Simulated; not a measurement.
**C4H8O (SMILES CCC(C)=O): density, localisation and related maps**

```xyz
13

C     0.0611    1.0409   -1.6025
C    -0.0270   -0.1656   -0.6932
C     0.0504    0.1720    0.7780
C    -0.0568   -0.9867    1.7346
O     0.1885    1.3053    1.1665
H    -0.7485    1.7429   -1.3977
H     0.9982    1.5774   -1.4480
H     0.0023    0.7417   -2.6506
H     0.7723   -0.8863   -0.9068
H    -0.9575   -0.7235   -0.8562
H     0.7151   -1.7310    1.5202
H     0.0440   -0.6351    2.7597
H    -1.0216   -1.4870    1.6111
```

Geometry: PBE0-D4/def2-TZVP.

All numbers below come from RKS PBE0-D4/def2-TZVPP.

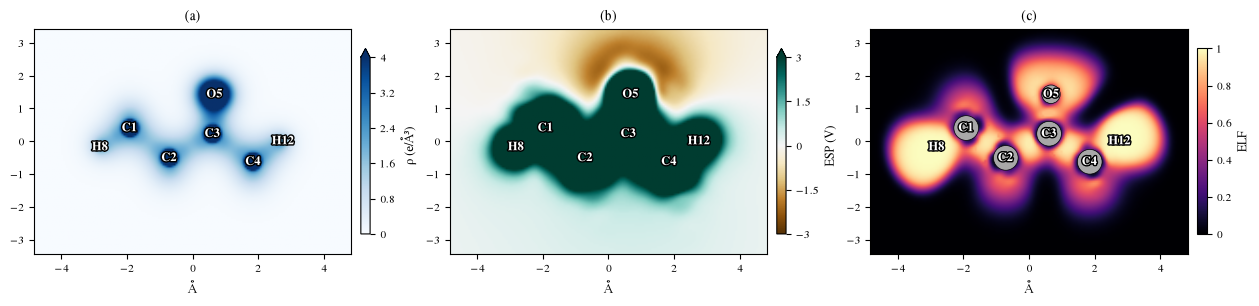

Figure 1. (a) total electron density; (b) molecular electrostatic potential; (c) electron localisation function on the plane of atoms C4, C3 and O5. Grey discs cover the atomic cores in the ELF map.

Q: Read the bonding off the picture.

A: The section cuts through C, O and H sites. C–O (1.21 Å): ρ at the midpoint is about 3.4 e/Å³; the ELF peaks at about 0.85 between the atoms: a multiple bond. C–C (1.51 Å): ρ is about 1.8 e/Å³ halfway; the ELF peaks at about 0.95 between the atoms; a shared electron pair. C–H (1.09 Å): the density is about 2 e/Å³ at the midpoint; the ELF climbs to about 1 towards the hydrogen, as it does in any bond to H: a covalent bond by its length. The ELF also peaks beside O5, away from the bonds: lone-pair regions. In this plane, outside the dense part of the molecule, the potential is most negative (−2.2 V) near O5.

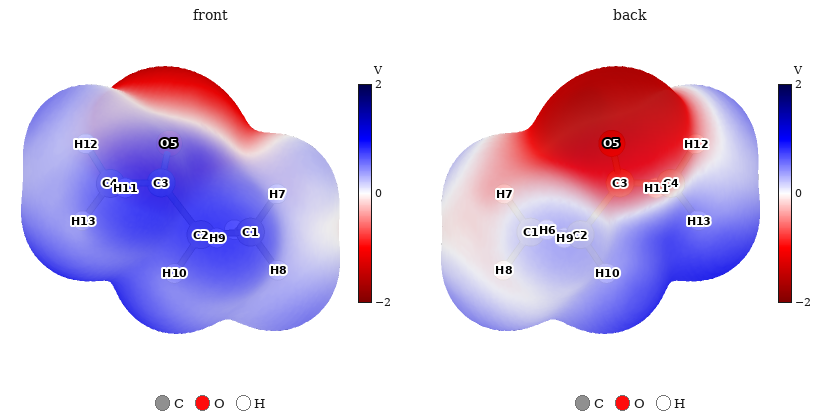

Figure 2. The electrostatic potential painted on the density surface at 0.001 e/bohr³, seen from the front and from behind; red is negative and blue positive.

Q: Where is the surface potential most negative and most positive?

A: The most negative region (about −1.6 V) lies over O5, the most positive (about +0.9 V) over H9, H10, H11 and H13. O5 is a likely acceptor of a hydrogen bond.

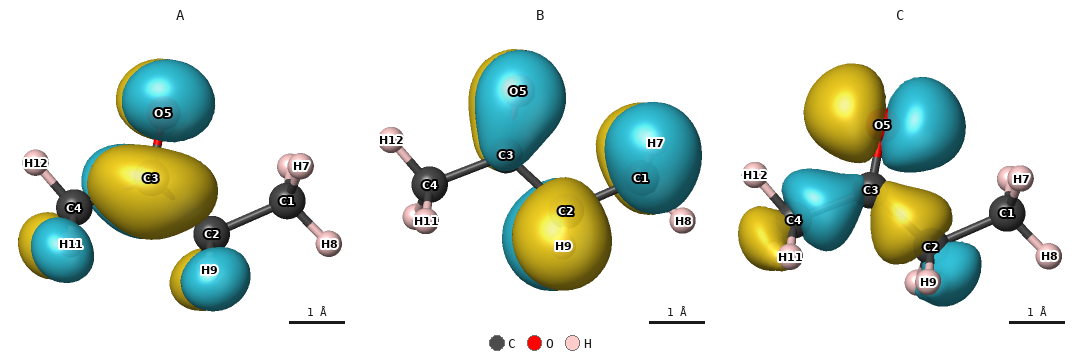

Figure 3. Three frontier orbitals at ±0.1 Å⁻³ᐟ² (yellow and cyan are the two phases), in no order.

Q: Which picture is the HOMO−1, the HOMO and the LUMO?

A: B is the HOMO−1 (−9.74 eV). It lies mainly on O5 (about 20 %), C2 (about 20 %), C1 (about 15 %), H9 (about 10 %), H10 (about 10 %), H6 (about 10 %) and H7 (about 10 %). C is the HOMO (−7.17 eV). Its weight (Hirshfeld) is mainly on O5 (about 60 %), C3 (about 10 %), C4 (about 10 %) and C2 (about 10 %). A is the LUMO (−0.27 eV). By Hirshfeld shares it lies mainly on C3 (about 40 %), O5 (about 30 %) and C4 (about 5 %); π-antibonding (π*) across C3–O5.

Q: What is the HOMO–LUMO gap?

A: 6.90 eV between the orbital energies.

A run of the PBE0-D4/def2-TZVPP single point behind this (13 atoms in its input) took 2.7 s on 4 threads of Intel Xeon at 2.8 GHz. Command: `dft run in.yaml --threads 4 --pin off --events-out ev --progress --plain --max-ram 10444MiB`. The host was shared, so the time is rough. The program was a development build.
